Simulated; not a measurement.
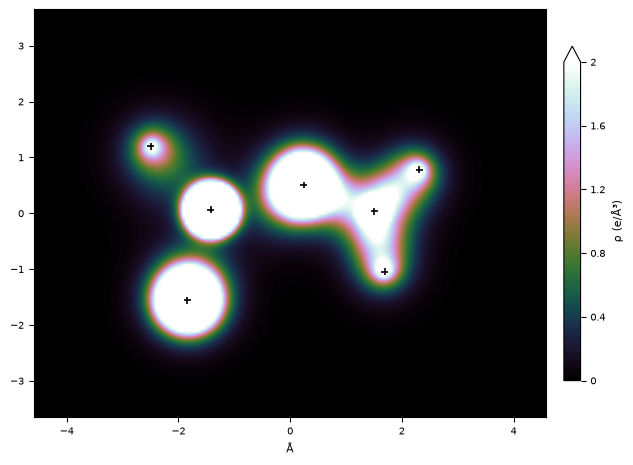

The total electron density on a plane through atoms (crosses mark nuclei in the plane).

These are results of an electronic-structure code, isolated molecule in a Gaussian basis; Kohn-Sham density functional theory, functional PBE0, not measurements.

Candidates:
A. C$_{2}$H$_{5}$FO$_{3}$
B. CH$_{3}$AlFO (doublet)
C. C$_{3}$H$_{2}$LiNa

Q: Which candidate gave the map?

A: Candidate B: CH$_{3}$AlFO on the molecular plane, which holds C, Al, F, O and H. C–O (1.35 Å): the density is about 2.3 e/Å³ at the midpoint, with its minimum of 1.9 e/Å³ about 0.5 Å from C. Al–F (1.68 Å): ρ at the midpoint is about 0.87 e/Å³.

Cost: 3 timed runs behind this (inputs of 7 to 11 atoms) needed 9.6 to 21 s of wall time each, on 1 to 2 threads of Intel Xeon at 2.5 GHz (Skylake/Cascade Lake). The hosts were shared with other jobs. The program was a development build.
